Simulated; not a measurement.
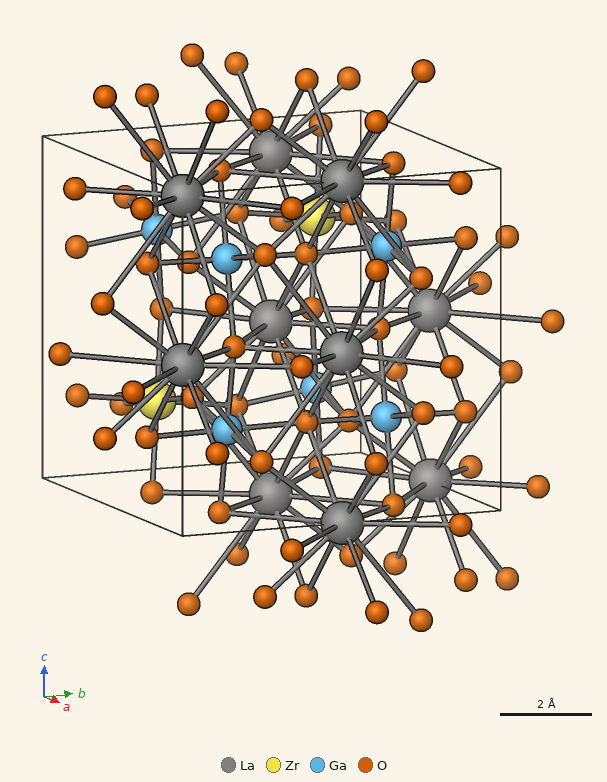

The input geometry (ball-and-stick view of the cell of the calculation, seen slightly off an axis; bonded neighbours outside the cell are drawn too).

# Single-point calculation of La₈Zr₂Ga₆O₂₄

System: La₈Zr₂Ga₆O₂₄ (defect cell, 40 atoms in the cell).
Method: DFT, r2SCAN, PAW, plane waves.

## The input
```yaml
crystal:
  lattice:
    - [7.729308, 0.000000, 0.000000]
    - [0.000000, 7.729308, 0.000000]
    - [0.000000, 0.000000, 7.729308]
  atoms:
    - { symbol: La, position: [0.984167, 0.007707, 0.991625] }
    - { symbol: La, position: [0.991531, 0.005339, 0.498651] }
    - { symbol: La, position: [0.992335, 0.505932, 0.999216] }
    - { symbol: La, position: [0.982922, 0.507475, 0.493812] }
    - { symbol: La, position: [0.515749, 0.991889, 0.006599] }
    - { symbol: La, position: [0.506203, 0.993348, 0.501095] }
    - { symbol: La, position: [0.507267, 0.493951, 0.001605] }
    - { symbol: La, position: [0.514455, 0.491590, 0.508656] }
    - { symbol: Zr, position: [0.249355, 0.249662, 0.250123] }
    - { symbol: Zr, position: [0.249298, 0.749663, 0.750189] }
    - { symbol: Ga, position: [0.249368, 0.249672, 0.750132] }
    - { symbol: Ga, position: [0.249333, 0.749630, 0.250152] }
    - { symbol: Ga, position: [0.749351, 0.249656, 0.250198] }
    - { symbol: Ga, position: [0.749352, 0.249642, 0.750097] }
    - { symbol: Ga, position: [0.749339, 0.749649, 0.250184] }
    - { symbol: Ga, position: [0.749308, 0.749683, 0.750139] }
    - { symbol: O, position: [0.300738, 0.212164, 0.993096] }
    - { symbol: O, position: [0.197978, 0.287161, 0.507177] }
    - { symbol: O, position: [0.197975, 0.786323, 0.007292] }
    - { symbol: O, position: [0.300671, 0.713072, 0.493000] }
    - { symbol: O, position: [0.701144, 0.248161, 0.000305] }
    - { symbol: O, position: [0.797641, 0.251141, 0.499977] }
    - { symbol: O, position: [0.798249, 0.751325, 0.000007] }
    - { symbol: O, position: [0.700362, 0.747992, 0.500286] }
    - { symbol: O, position: [0.989639, 0.252760, 0.196151] }
    - { symbol: O, position: [0.997551, 0.260246, 0.802237] }
    - { symbol: O, position: [0.997500, 0.757751, 0.302534] }
    - { symbol: O, position: [0.989050, 0.754191, 0.695788] }
    - { symbol: O, position: [0.509075, 0.246454, 0.304138] }
    - { symbol: O, position: [0.501166, 0.239089, 0.698009] }
    - { symbol: O, position: [0.501148, 0.741536, 0.197808] }
    - { symbol: O, position: [0.509589, 0.745285, 0.804492] }
    - { symbol: O, position: [0.268889, 0.991400, 0.287687] }
    - { symbol: O, position: [0.225581, 0.008451, 0.713321] }
    - { symbol: O, position: [0.229753, 0.507893, 0.212509] }
    - { symbol: O, position: [0.273238, 0.490897, 0.786911] }
    - { symbol: O, position: [0.748703, 0.999171, 0.246406] }
    - { symbol: O, position: [0.749751, 0.000251, 0.754224] }
    - { symbol: O, position: [0.749994, 0.500136, 0.253888] }
    - { symbol: O, position: [0.748956, 0.499079, 0.746018] }
  symmetry: { detect: false }
kpoints:
  mp_grid: { grid: [1, 1, 1], shift: [0.25, 0.25, 0.25] }
hamiltonian:
  xc: r2scan
scf:
  occupations: { method: fermi_dirac, width: 0.01 }
output:
  forces: true
  eigenvalues: true
  populations: true
  eigenstates: { kpoints: [[0.25, 0.25, 0.25]], e_range: [-6.0, 6.0], localisation: true }
```

Machine: 8 threads of AMD EPYC, 14 GiB of memory available, shared host.

Run as:
```bash
dft run in.yaml --threads 8 --pin off --max-ram 13300MiB --runs-dir r --events-out ev --progress --plain
```

## Output
```
La: projections on atomic orbitals take those of the free atom [Kr 4d10] 4f0 5s2 5p6 5d1 6s2, of charge +0.00 (hamiltonian.pseudopotentials.projection_atoms); the dataset's partial waves leave at most 1.9e-5 of an orbital's norm unspanned inside its sphere
Pseudopotentials: kind: paw
Functional definition: r2SCAN
  parameter k0 = 0.174
  parameter k1 = 0.065
  parameter a1 = 4.9479
  exchange = r2scan_x(k0 = k0, k1 = k1, a1 = a1)
  correlation = r2scan_c
Crystal: 40 atoms, lattice volume = 461.766 Å³
Basis set: ecut = 500 eV, 11753 PW (Γ), exchange–correlation on 240×240×240 points (64 copies of the dense FFT grid, shifted against one another)
Bands: 207, of which v1, the nominal top of the filled ones, is band 167 counted from 1 (166 counted from 0)
Symmetry: 1 space group operations
k-points: 1
Non-local potential: La, projectors of the file, l = 0: 3, l = 1: 2, l = 2: 2, l = 3: 3
Non-local potential: Zr, projectors of the file, l = 0: 3, l = 1: 2, l = 2: 2, l = 3: 2
Non-local potential: Ga, projectors of the file, l = 0: 2, l = 1: 2, l = 2: 3, l = 3: 1
Non-local potential: O, projectors of the file, l = 0: 2, l = 1: 2, l = 2: 1
PAW form: soft (Blöchl's): semilocal exchange-correlation on the pseudo side does not see the compensation charge
PAW frozen core: La, regenerated for the run's functional (the file was generated under x = pbe(κ = 0.804, μ = 0.2195149727645171), c = pbe(β = 0.06672455060314922))
PAW frozen core: Zr, regenerated for the run's functional (the file was generated under x = pbe(κ = 0.804, μ = 0.2195149727645171), c = pbe(β = 0.06672455060314922))
PAW frozen core: Ga, regenerated for the run's functional (the file was generated under x = pbe(κ = 0.804, μ = 0.2195149727645171), c = pbe(β = 0.06672455060314922))
PAW frozen core: O, regenerated for the run's functional (the file was generated under x = pbe(κ = 0.804, μ = 0.2195149727645171), c = pbe(β = 0.06672455060314922))
PAW one-centre angular grid: La, 974 points (default); XC on 160 Gauss nodes
PAW one-centre angular grid: Zr, 590 points (default); XC on 160 Gauss nodes
PAW one-centre angular grid: Ga, 590 points (default); XC on 160 Gauss nodes
PAW one-centre angular grid: O, 302 points (default); XC on 160 Gauss nodes
Initial density: superposition of atomic densities (neutral atoms: chi_scale 0, normalization atom), corrected by the library's trained network
Initial wavefunctions: pseudopotential atomic-orbital guess
Functional: x = r2scan, c = r2scan; τ floored in thin density (d = 2e-4 eV/Å³)
SCF iter   1: F=—  HF=-94951.763464 eV  |F-HF|=—  |Δ(HF+E_count)|=         —  Δρ=1.41e-2  dr2=8.60e-1  dr2_τ=1.88e0  ethr=1.77e-3  ⟨swp⟩=6.0  Hψ=731  notcnv=0  defer=19
preconditioner: auto → Resta (q_TF=auto, 2.585 Å⁻¹)  ε∞=5.1  [insulator: Δε(μ)=0.442 eV  Ē_g=14.767 eV  σ=0.010 eV  W_gap=1.00  n_scr=146 (ndim 8)  ℏωp=30.0 eV  f_vac=0.000  D(μ)=0.00/eV (n_scr^D=0)  ε∞_Penn≈5.1]
SCF iter   2: F=—  HF=-94953.108484 eV  |F-HF|=—  |Δ(HF+E_count)|=    1.35e0  Δρ=7.28e-3  dr2=1.90e-1  dr2_τ=1.15e-2  ethr=2.58e-4  ⟨swp⟩=3.0  Hψ=405  notcnv=0  defer=34
SCF iter   3: F=—  HF=-94953.099774 eV  |F-HF|=—  |Δ(HF+E_count)|=   8.71e-3  Δρ=3.07e-3  dr2=3.31e-2  dr2_τ=3.94e-3  ethr=5.67e-5  ⟨swp⟩=5.0  Hψ=360  notcnv=0  defer=34
SCF iter   4: F=—  HF=-94953.095954 eV  |F-HF|=—  |Δ(HF+E_count)|=   3.82e-3  Δρ=8.78e-4  dr2=4.20e-3  dr2_τ=5.10e-4  ethr=9.90e-6  ⟨swp⟩=4.0  Hψ=345  notcnv=0  defer=34
SCF iter   5: F=—  HF=-94953.096270 eV  |F-HF|=—  |Δ(HF+E_count)|=   3.15e-4  Δρ=2.96e-4  dr2=5.26e-4  dr2_τ=3.06e-5  ethr=1.26e-6  ⟨swp⟩=3.0  Hψ=348  notcnv=0  defer=34
SCF iter   6: F=—  HF=-94953.096362 eV  |F-HF|=—  |Δ(HF+E_count)|=   9.23e-5  Δρ=1.50e-4  dr2=1.69e-4  dr2_τ=1.49e-5  ethr=1.57e-7  ⟨swp⟩=3.0  Hψ=345  notcnv=0  defer=34
SCF iter   7: F=—  HF=-94953.096325 eV  |F-HF|=—  |Δ(HF+E_count)|=   3.68e-5  Δρ=4.35e-5  dr2=8.58e-6  dr2_τ=6.43e-7  ethr=5.06e-8  ⟨swp⟩=2.0  Hψ=276  notcnv=0  defer=34
SCF iter   8: F=—  HF=-94953.096007 eV  |F-HF|=—  |Δ(HF+E_count)|=   3.18e-4  Δρ=1.24e-5  dr2=6.27e-7  dr2_τ=7.23e-8  ethr=2.57e-9  ⟨swp⟩=2.0  Hψ=374  notcnv=0  defer=34
SCF iter   9: F=-94953.096007 eV  HF=-94953.096007 eV  |F-HF|=4.75e-8  |Δ(HF+E_count)|=   7.36e-8  Δρ=4.90e-6  dr2=9.34e-8  dr2_τ=1.25e-8  ethr=2.99e-11  ⟨swp⟩=18.0  Hψ=1207  notcnv=0
SCF 1 converged in 9 iterations: F = -94953.096007 eV  dr2 = 9.34e-8
  greatest PAW one-centre occupation: 0.997 electrons in one spin orbital (limit 2), on the Ga atom at site 11 (counted from 0), in its partial waves of l = 2
NSCF: frozen V_eff on 1 k-points
SCF converged after 9 iterations
Free energy (F): -94953.096007 eV
Harris-Foulkes:  -94953.096007 eV  (|F-HF|=4.75e-8)
Internal energy: -94953.096007 eV  (E = F + TS)
E sigma→0 (E₀):  -94953.096007 eV
Fermi energy:    16.869660 eV
--- Per-component energies (eV) ---
  E_band       = 388.337329
  E_kinetic    = 7232.858617
  E_local      = -21014.683775  (includes V_loc(G=0)·N_el)
  E_nonlocal   = 4682.583906
  E_hartree    = 9049.508362
  E_xc         = -3540.962225
  E_vxc        = -4644.687478  (∫ρ·V_xc dr)
  E_paw        = -65388.701119  (= ΣΔE_a)
  E_vpaw       = -4235.214466  (= ΣTr[D̂ρ^β])
  E_aug_tail   = 0.024718  (compensation charges beyond the density's cutoff)
  E_vtau       = 268.437358  (kinetic-family band-sum trace: ∫τ·v_τ [+ j·A + Jᵃ·Aᵃ] dr)
  E_ewald      = -25969.258106
  E_core_change = -4.466385  (= ΣΔE_core)
  E_smearing   = -0.000000  (= −TS)
  E_closure    = -0.000000  (closes the sum)
  Σ components = -94953.096007   (vs F -94953.096007, Δ=0.00e0)
--- Forces (eV/Å), atoms counted from 1 ---
  atom   1  La     0.06686317    -0.00434484     0.03062803
  atom   2  La     0.01698907     0.00618401    -0.02517923
  atom   3  La     0.02862523     0.01074353    -0.03106394
  atom   4  La     0.07710884    -0.00369019     0.02264792
  atom   5  La    -0.07439767    -0.00150512    -0.02580643
  atom   6  La    -0.02022936    -0.01502984     0.03259077
  atom   7  La    -0.02327907    -0.00058761     0.02365341
  atom   8  La    -0.06815338     0.01003128    -0.02957735
  atom   9  Zr    -0.00241464     0.00164567     0.00064150
  atom  10  Zr     0.00444521    -0.00293331    -0.00286181
  atom  11  Ga    -0.00194929     0.00028603     0.00201961
  atom  12  Ga    -0.00022716     0.00072240    -0.00211540
  atom  13  Ga     0.00269225    -0.00182606    -0.00391551
  atom  14  Ga     0.00037079     0.00008764     0.00313734
  atom  15  Ga    -0.00201170     0.00207953    -0.00207461
  atom  16  Ga     0.00040410     0.00004851    -0.00038377
  atom  17  O     -0.09607202     0.03265786    -0.17994448
  atom  18  O      0.09769407    -0.03134706     0.17673398
  atom  19  O      0.09668030    -0.02897031     0.19408890
  atom  20  O     -0.09817221     0.02547154    -0.18943689
  atom  21  O      0.12823019     0.00736173    -0.00646180
  atom  22  O     -0.12982887    -0.00581095     0.00671413
  atom  23  O     -0.13168263    -0.00694415     0.00411772
  atom  24  O      0.13167883     0.00587500    -0.00287748
  atom  25  O     -0.20210741    -0.02355257     0.09979870
  atom  26  O     -0.01085340    -0.02123163    -0.15303265
  atom  27  O     -0.01002956    -0.01827129    -0.15694314
  atom  28  O     -0.21510270    -0.02507651     0.09238501
  atom  29  O      0.19915146     0.02562854    -0.09945712
  atom  30  O      0.01211121     0.02059969     0.15385090
  atom  31  O      0.01261016     0.01758561     0.15470263
  atom  32  O      0.21431735     0.02356436    -0.09151275
  atom  33  O     -0.06268975    -0.21380268    -0.09941074
  atom  34  O      0.06681102     0.23637127     0.09393763
  atom  35  O      0.06320664     0.21634316     0.10214117
  atom  36  O     -0.06931499    -0.23802308    -0.09373566
  atom  37  O     -0.00612391    -0.01155359     0.01933498
  atom  38  O      0.00856478     0.01333694    -0.02154598
  atom  39  O      0.00587712     0.00926081    -0.01894114
  atom  40  O     -0.00989352    -0.01136072     0.02315404
  max |Σ_I F_I| component: 1.01e-4 eV/Å
--- Band table (eV) ---
  k-point 0: bands = ["-35.9906", "-35.8967", "-18.7739", "-18.7525", "-18.7016", "-18.6831", "-18.5747", "-18.5558", "-18.5167", "-18.5041", "-13.9317", "-13.9037", "-13.8376", "-13.8310", "-13.8013", "-13.6939", "-7.2523", "-7.2378", "-7.1386", "-6.8315", "-6.7827", "-6.6837", "-6.5782", "-6.2730", "-6.2618", "-6.2491", "-6.1663", "-6.1559", "-6.0320", "-6.0239", "-5.9084", "-5.8264", "-5.7659", "-5.7412", "-5.7248", "-5.6826", "-5.5650", "-5.5380", "-5.3705", "-5.3317",
      "-2.4452", "-2.2549", "-2.1067", "-2.0713", "-2.0204", "-1.9821", "-1.9605", "-1.9261", "-1.8937", "-1.8545", "-1.8529", "-1.8128", "-1.7620", "-1.7247", "-1.6509", "-1.5912", "-1.5483", "-1.4384", "-1.4339", "-1.3975", "-1.3770", "-1.3475", "-1.2421", "-1.2389", "-0.9571", "-0.8336", "-0.8247", "-0.7940", "-0.7783", "-0.7753", "-0.7742", "-0.7696", "-0.7585", "-0.7508", "-0.7443", "-0.7390", "-0.7301", "-0.7123", "-0.7063", "-0.6552",
      "-0.5794", "-0.5590", "-0.5558", "-0.5449", "-0.5397", "-0.5241", "-0.4663", "-0.4121", "-0.3229", "-0.2415", "-0.2000", "-0.0993", "-0.0879", "-0.0150", "4.7543", "5.6029", "5.8166", "5.9782", "6.2676", "6.5440", "7.6234", "7.7041", "7.7503", "7.8421", "7.9014", "7.9314", "8.0947", "8.1074", "8.1910", "8.1992", "8.2878", "8.3569", "8.5178", "8.7390", "8.7409", "8.9801", "9.1018", "9.1107", "9.2604", "9.2640",
      "9.2790", "9.3717", "9.4578", "9.4809", "9.6238", "9.6567", "9.7624", "9.7956", "9.8030", "9.8830", "9.9098", "9.9189", "10.0509", "10.1077", "10.1563", "10.2418", "10.3075", "10.3602", "10.4535", "10.4557", "10.5401", "10.5715", "10.5781", "10.5979", "10.7073", "10.7100", "10.7290", "10.8086", "10.8806", "10.9274", "10.9589", "10.9737", "11.0920", "11.1119", "11.1245", "11.2060", "11.2812", "11.2984", "11.3125", "11.3827",
      "11.4310", "11.4681", "11.5606", "11.6062", "11.6522", "11.6884", "16.6809", "17.0592", "17.0845", "17.1540", "17.2266", "17.2851", "17.3137", "17.4909", "17.4932", "17.5269", "17.5868", "17.6125", "17.6166", "17.6231", "17.6808", "17.6926", "17.7006", "17.7227", "17.7435", "17.7481", "17.7626", "17.7646", "17.7958", "17.8022", "17.8084", "17.8117", "17.8332", "17.8404", "17.8542", "17.8745", "17.8783", "17.8845", "17.9054", "17.9099",
      "17.9273", "17.9409", "17.9491", "17.9658", "17.9701", "17.9798", "18.0055"]
--- Löwdin populations: 40 sites ---
  site symbol       q [e]
     0     La      9.9580
     1     La     10.0000
     2     La     10.0000
     3     La      9.9594
     4     La      9.9593
     5     La      9.9996
     6     La     10.0001
     7     La      9.9581
     8     Zr     10.6831
     9     Zr     10.7040
    10     Ga     12.0472
    11     Ga     12.0469
    12     Ga     12.0461
    13     Ga     12.0424
    14     Ga     12.0426
    15     Ga     12.0460
    16      O      6.6405
    17      O      6.6406
    18      O      6.6391
    19      O      6.6393
    20      O      6.6430
    21      O      6.6431
    22      O      6.6430
    23      O      6.6431
    24      O      6.6246
    25      O      6.6481
    26      O      6.6492
    27      O      6.6220
    28      O      6.6246
    29      O      6.6481
    30      O      6.6493
    31      O      6.6222
    32      O      6.6396
    33      O      6.6380
    34      O      6.6397
    35      O      6.6380
    36      O      6.6682
    37      O      6.6661
    38      O      6.6682
    39      O      6.6659
  spilling = 0.003185 (of n_electrons = 334.000000)
```

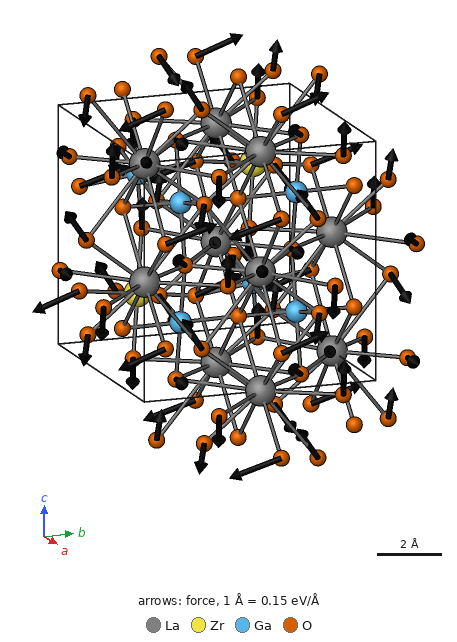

Forces on the atoms as black arrows (ball-and-stick view of the cell of the calculation, seen slightly off an axis; bonded neighbours outside the cell are drawn too); the smallest are left out. The largest act on O36 (0.27 eV/Å); O34 (0.26 eV/Å); O35 (0.25 eV/Å); O33 (0.24 eV/Å), among others. Atoms are counted from 1 in the order of the input and aren't labelled in the picture. 

## Summary

| quantity | value |
| --- | --- |
| outcome | converged |
| electrons treated | 334 |
| free energy | −94953.0960 eV |
| Fermi energy | 16.870 eV |
| largest force (length of the vector) | 0.265 eV/Å |
| wall time | 5.9 s (CPU time 41 s) |
| peak memory | 1.9 GiB |

The k-point mesh is coarse for a cell of this size, so the results may not be converged.
